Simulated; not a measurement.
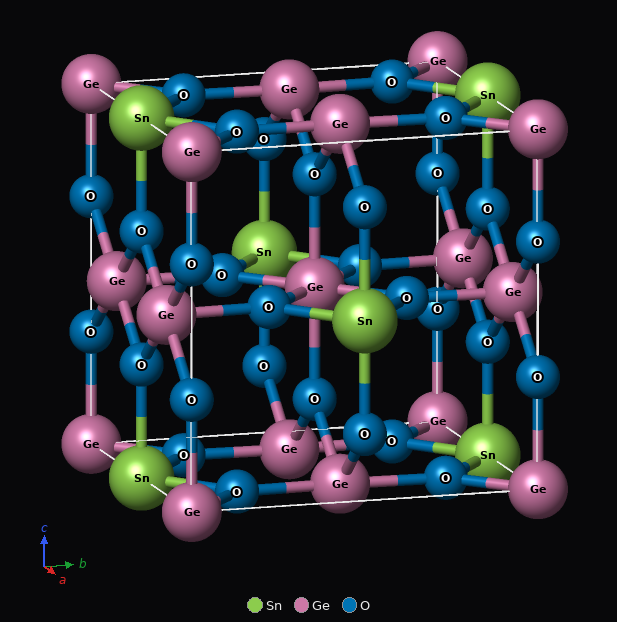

Ball-and-stick representation of a periodic structure, projected slightly off an axis. The wireframe shows the conventional unit cell.

SnGe$_{3}$O$_{8}$, space group Immm (No. 71), a = 5.986 Å, b = 6.429 Å, c = 6.530 Å, α = 90.00°, β = 90.00°, γ = 90.00°. Provenance: a structure type filled with these elements by a generator (whether the compound takes this form wasn't checked). Earlier steps of the study, as a rule a relaxation of our own, may have changed the cell and positions, so they can lie some per cent off the listed ones. It went into a calculation with the program.

This one geometry was computed with an electronic-structure code (DFT, plane waves, PAW) at three levels of theory: PBE, r2SCAN and LDA.

Question: Which level gives the highest pressure at this volume, and what does that say about its equilibrium volume?

Answer: Highest: PBE (0.0 GPa), which points to the largest equilibrium volume. Lowest, with the smallest volume: LDA (-12.8 GPa). Levels within 0.5 GPa of each other can't be told apart.

Question: How does the band gap change with the level of theory?

Answer: LDA: a gap of 0.79 eV, direct; PBE: a gap of 0.91 eV, direct; r2SCAN: a gap of 1.55 eV, direct.

Question: Collect the results in a table.

Answer:
| level | cutoff (eV) | k-mesh of the run's cell | gap (eV) | pressure (GPa) |
| --- | --- | --- | --- | --- |
| PBE | 420 | 6×6×6 | 0.91 | 0.0 |
| r2SCAN | 500 | 6×6×6 | 1.55 | -9.7 |
| LDA | 420 | 6×6×6 | 0.79 | -12.8 |

Gaps are taken on the k-mesh, the band path or extra points of each run.

Wall time of the runs with 12 atoms in the input: LDA single point, 14 s; PBE single point, 14 s; r2SCAN single point, 21 s. They ran on 4 threads of AMD EPYC 9R45 (Zen 5). Launch command: `dft run input.yaml --threads 4 --pin off --max-ram 8192MiB --backend cpu --events-out ev --progress --plain --runs-dir out`. Each time covers all that its run computed. The hosts were shared, so the times are rough. The program was a development build.
